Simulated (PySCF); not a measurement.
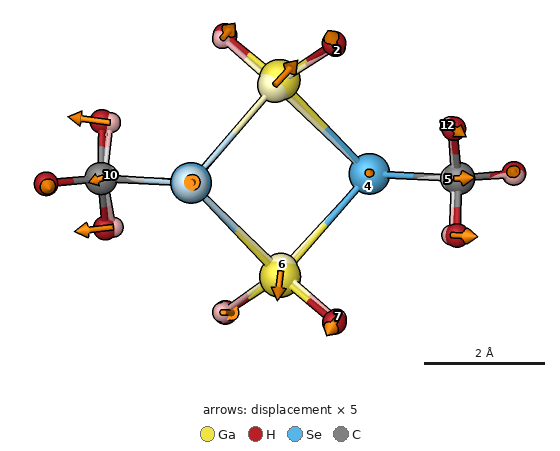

This is a relaxation of C2H10Ga2Se2. The starting structure is drawn faded, the final one solid; orange arrows show the displacements, 5 times their true length. The two geometries are superimposed by the best rigid fit.

Style: ball-and-stick. Shown at a tilt.

The start comes from GFN2-xTB. Its atoms were then displaced at random by about 0.03 Å.

Computed with PBE0-D3(BJ)/def2-SVP geometry optimisation, gas phase in PySCF. 

What did the optimiser do to the structure, and how much energy did it gain?

Answer. After 10 geometry steps the energy has fallen by 0.291 eV. An H atom moves most after the best rigid fit: 0.15 Å. By element the largest moves are H 0.15 Å, Se 0.14 Å, Ga 0.13 Å, C 0.08 Å. Near-neighbour distances that change, for instance: Ga–Se 2.429 → 2.512 Å, C–Se 1.905 → 1.961 Å, Ga–Se 2.569 → 2.516 Å, C–Se 2.006 → 1.960 Å. Bond angles that change, for instance: H–Ga–H 121.9° → 128.3°, Se–Ga–H 113.9° → 108.3°, Ga–Se–C 93.7° → 99.3°. The run took 11 min on 1 thread of Intel(R) Xeon(R) Processor @ 2.70GHz, with other jobs on the host.
